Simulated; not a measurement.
A series of calculations on Si3H8

Part 1: Relaxation

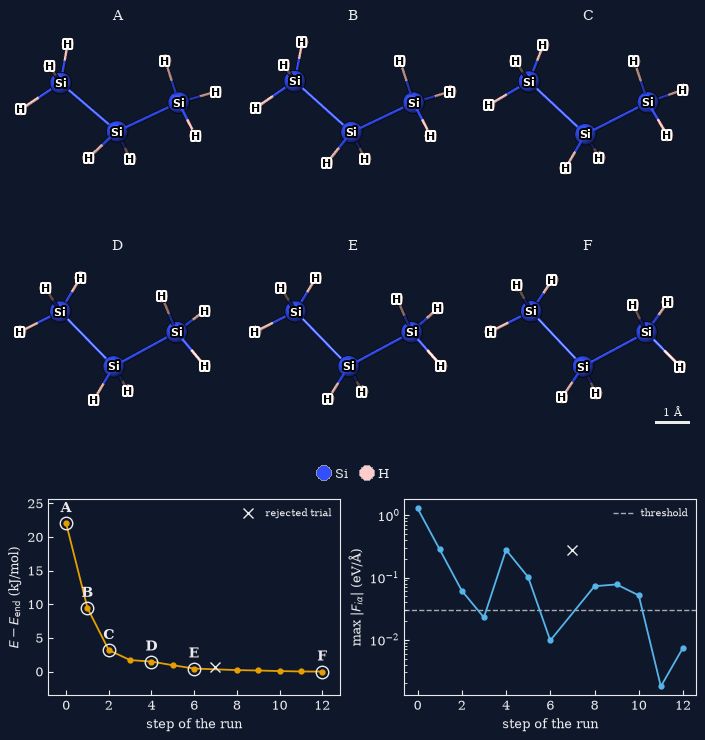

Frames of a relaxation of Si₃H₈, marked on the history of the run. Style: ball-and-stick. Shown at a tilt.

The run was meant to prepare an end point of a later path (reaction) calculation, from a guessed geometry; whether the relaxed structure still is that end point isn't judged here.

The calculation used RKS PBE0-D4/def2-SVP. (no spin polarisation; force threshold 0.03 eV/Å; at most 50 steps)

**What happens along the run?**

After 11 accepted moves (12 points after the start) the energy has fallen by 22.1 kJ/mol. The largest force component goes from 1.3 to 0.0074 eV/Å. The line search rejected the trial step at point 7 of the run, counted from 0. The forces were under the threshold at step 3 (counted from 0), but the run went on from there. The largest move after the best rigid fit is that of an H atom, 0.80 Å. Largest moves by element: H 0.80 Å, Si 0.30 Å. Near-neighbour distances that change, for instance: Si–Si 2.246 → 2.346 Å, H–Si 1.470 → 1.497 Å, H–Si 1.500 → 1.495 Å. Among the angles between lasting bonds that change: Si–Si–H 89.8° → 109.7°, Si–Si–H 119.1° → 109.6°, Si–Si–H 116.0° → 109.7°. Among other motions, groups turn about Si–Si by about 30°. Cost: 20 s on 2 threads of Arm Neoverse V2 (shared host), peak memory 0.19 GiB. From step 0 to 1: an H atom moves most (0.20 Å), energy −12.6 kJ/mol. From step 1 to 2: H atoms move most (0.20 Å), energy −6.28 kJ/mol. From step 2 to 4: an H atom moves most (0.38 Å), energy −1.70 kJ/mol. From step 4 to 6: an H atom moves most (0.10 Å), energy −1.03 kJ/mol. From step 6 to 12: H atoms move most (0.25 Å), energy −0.45 kJ/mol.

Part 2: Relaxation

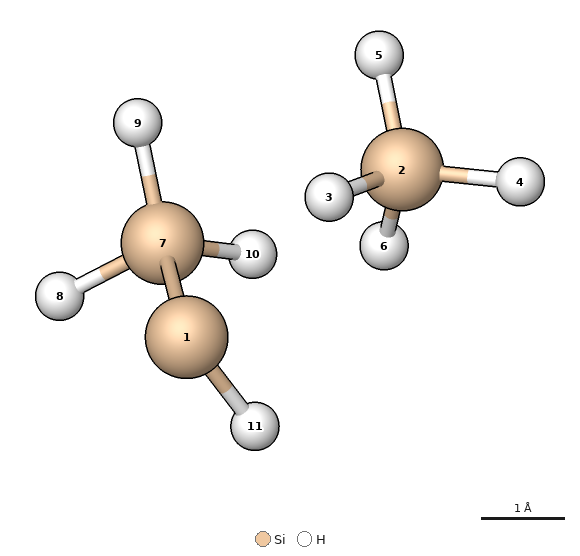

Si3H8, before the relaxation. The picture is a ball-and-stick view, seen from a free direction.

The run was meant to prepare an end point of a later path (reaction) calculation, from a guessed geometry; whether the relaxed structure still is that end point isn't judged here.

These are results of RKS PBE0-D4/def2-SVP, not measurements.

The input:
```yaml
crystal:
  periodic: [false, false, false]
  atoms:
    - { symbol: Si, position_ang: [-1.307735, -0.396343, 0.217346] }
    - { symbol: Si, position_ang: [1.531421, 0.025149, 2.080856] }
    - { symbol: H, position_ang: [0.451978, -0.683454, 2.823187] }
    - { symbol: H, position_ang: [2.833388, -0.676343, 2.286749] }
    - { symbol: H, position_ang: [1.614143, 1.445711, 2.527131] }
    - { symbol: H, position_ang: [1.275105, 0.021756, 0.625164] }
    - { symbol: Si, position_ang: [-1.077184, 1.76995, -0.772831] }
    - { symbol: H, position_ang: [-2.343754, 1.909134, -1.590374] }
    - { symbol: H, position_ang: [-1.08598, 2.87387, 0.239078] }
    - { symbol: H, position_ang: [0.086757, 1.990212, -1.696406] }
    - { symbol: H, position_ang: [-0.639838, -1.03104, -1.004101] }
basis:
  gaussian: { orbitals: def2-SVP }
hamiltonian:
  xc: pbe0
  dispersion: d4
relax:
  f_tol: 0.03
  max_steps: 50
```

Launched with:
```bash
dft run input.yaml --threads 2 --pin off --max-ram 3072MiB --backend cpu --events-out ev --progress --plain --runs-dir out
```

Question: Where does the relaxation end?

Answer: The largest move after the best rigid fit is that of H6, 1.79 Å. By element the largest moves are H 1.79 Å, Si 1.50 Å. Some distances before and after: Si2–H6 1.478 → 3.187 Å, Si1–H6 2.648 → 1.498 Å, Si1–Si2 3.422 → 2.346 Å, Si1–Si7 2.393 → 2.346 Å. New bonds form, among them: Si1–H6 (2.65 → 1.50 Å), Si1–Si2 (3.42 → 2.35 Å). Bonds break, among them: Si2–H6 (1.48 → 3.19 Å). Bond angles that change, for instance: Si7–Si1–H11 90.2° → 109.7°, Si1–Si7–H8 103.1° → 111.5°, Si1–Si7–H10 117.5° → 109.6°. Among other motions, groups turn about Si1–Si7 by about 145°. The energy falls by 2.475 eV in 28 geometry steps. Largest force component: 0.59 eV/Å at the start, 0.023 eV/Å at the end. The forces were under the threshold at step 20 (counted from 0), but the run went on from there.

Step by step:

```csv
step,"E − E(0), eV","largest force component, eV/Å"
0,0.0000,0.5878
1,-0.0986,0.4427
2,-0.1837,0.4037
3,-0.2913,0.3833
4,-0.3367,0.2501
5,-0.3804,0.3242
6,-0.4731,0.7748
7,-0.5834,1.6734
8,-0.7440,0.8460
9,-1.0004,0.5742
10,-1.2892,0.6871
11,-1.5482,0.7048
12,-1.7927,0.5695
13,-1.9930,0.5768
14,-2.1682,0.3742
15,-2.3118,0.2286
16,-2.3875,0.0536
17,-2.4007,0.0416
18,-2.4043,0.2328
19,-2.4123,0.2004
20,-2.4358,0.0175
21,-2.4454,0.1691
22,-2.4515,0.1552
23,-2.4631,0.0144
24,-2.4657,0.1805
25,-2.4716,0.0808
26,-2.4735,0.0045
27,-2.4744,0.0539
28,-2.4750,0.0230
```

Final geometry:

```xyz
11

Si    0.1489   -0.1619   -0.0301
Si    1.2165    0.1050    2.0419
H     0.1974    0.3826    3.1019
H     1.9843   -1.1221    2.4186
H     2.1607    1.2644    1.9744
H     1.1588   -0.4693   -1.0925
Si   -0.9918    1.8083   -0.5960
H    -1.7114    1.6699   -1.9011
H    -1.9877    2.1333    0.4731
H    -0.0179    2.9402   -0.6993
H    -0.8196   -1.3017    0.0448
```

After the run, drawn alike:

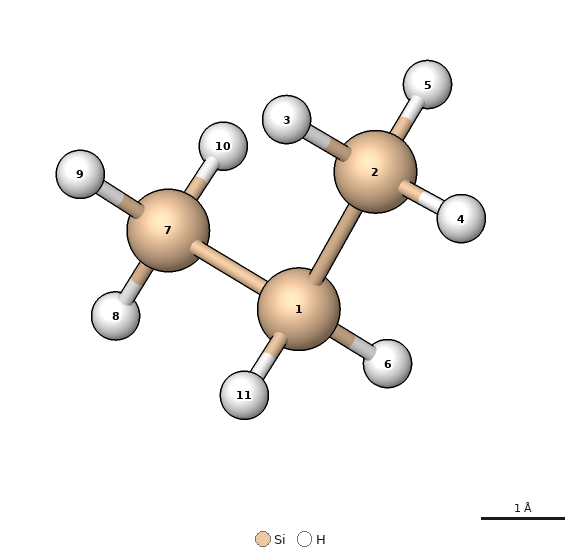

Limits of the set-up: the start holds two separate molecules, 2.6 Å apart at their closest, whose relative position is a soft coordinate.

Part 3: Path

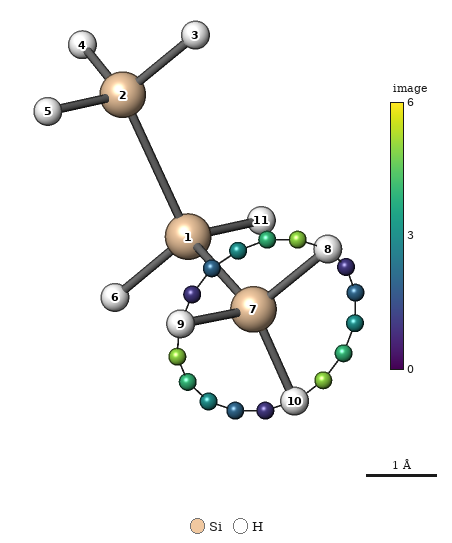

A search for the minimum-energy path of Si3H8 by the nudged elastic band. Images are numbered from 0 (start) to 6 (end). The start is drawn whole; smaller spheres mark the moving atoms (H) in the later images, joined by lines and coloured by the number of the image. Style: ball-and-stick. Shown from a free direction.

Level of theory: RKS PBE0-D4/def2-SVP. Settings: 5 movable images; climbing image; force threshold 0.03 eV/Å; iteration limit 60; starting path through a guess of the saddle point.

What moves, how far, and at what cost in energy?

No bond forms or breaks between the ends. The two ends have the same energy, and the highest point, image 3, lies 0.92 kcal/mol above the start. The band converged in 16 iterations. The largest component of the band force went from 5.2 to 0.018 eV/Å. The climbing image converged on the top of the path. Its vibrational analysis gives one imaginary mode (94i cm⁻¹), as a transition state must have.

The run took 2.1 min on 2 threads of Arm Neoverse V2 (shared host), peak memory 0.19 GiB.
